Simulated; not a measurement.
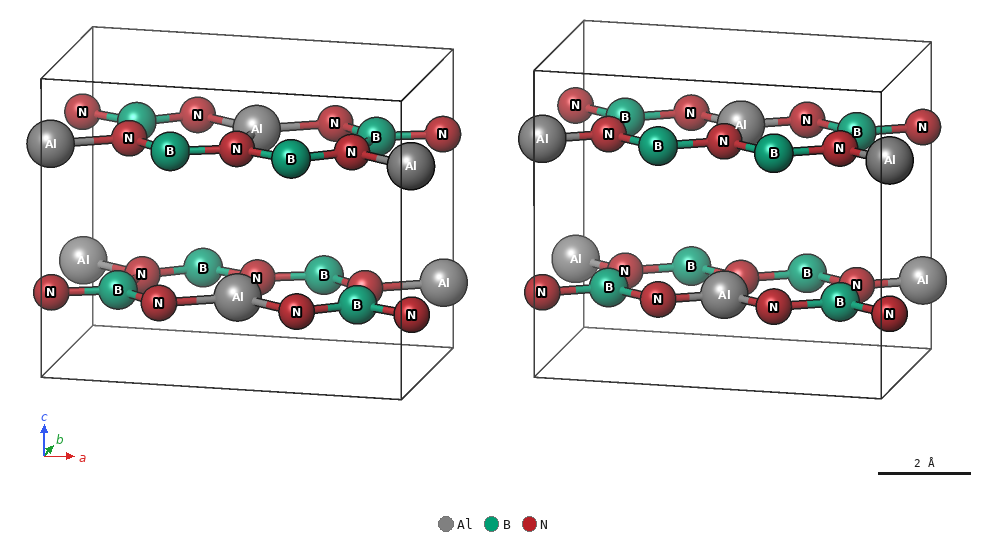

Two geometries of solid AlB$_{2}$N$_{3}$ (a generated structure, set up in Cmcm) (coarse preliminary run), drawn at one scale. One is the start of a relaxation, the other its converged end. A ball-and-stick model of the conventional cell (2 times the calculation's cell), seen slightly off an axis. Lengths and directions refer to the drawn axes.

Theory: DFT PBE, scalar-relativistic, plane waves, PAW. Settings: plane-wave cutoff 420 eV; k-point mesh 6 × 6 × 4; occupations gaussian; smearing width 0.1 eV; no spin polarisation; cell and atoms relaxed; force threshold 0.04 eV/Å; at most 70 steps.

**Which geometry has the lower energy?**

The left one is the relaxed one. The largest moves relative to the cell, 0.27 Å, are those of N atoms. Largest moves by element: N 0.27 Å, Al 0.08 Å, B 0.07 Å. The volume changes by +4.8 %, with a 7.854 → 8.150 Å (+3.8 %), b 4.534 → 4.706 Å (+3.8 %), c 6.954 → 6.767 Å (−2.7 %). Near-neighbour distances that change, for instance: Al–N 1.511 → 1.803 Å, B–N 1.511 → 1.464 Å. Among the angles between lasting bonds that change: B–N–B 120.0° → 135.5°, B–N–B 120.0° → 135.4°, Al–N–B 120.0° → 112.2°. The space group stays Cmcm (No. 63). Over 8 accepted moves (10 points after the start) the energy falls by 9.387 eV per cell of the calculation. Largest force component: 15 eV/Å at the start, 0.0029 eV/Å at the end. Pressure: 41.26 GPa at the start and 0.00 GPa at the end. The SCF was repeated twice at an unchanged geometry on a basis and grid sized afresh for the cell, which shifted the energy by 28.9 meV per cell of the calculation at most. The run took 2.3 min on 1 thread of Arm Neoverse V1, on a shared host, peak memory 0.45 GiB.

Limits of the set-up: layers or molecules are held without a dispersion correction, so their spacing is unreliable.
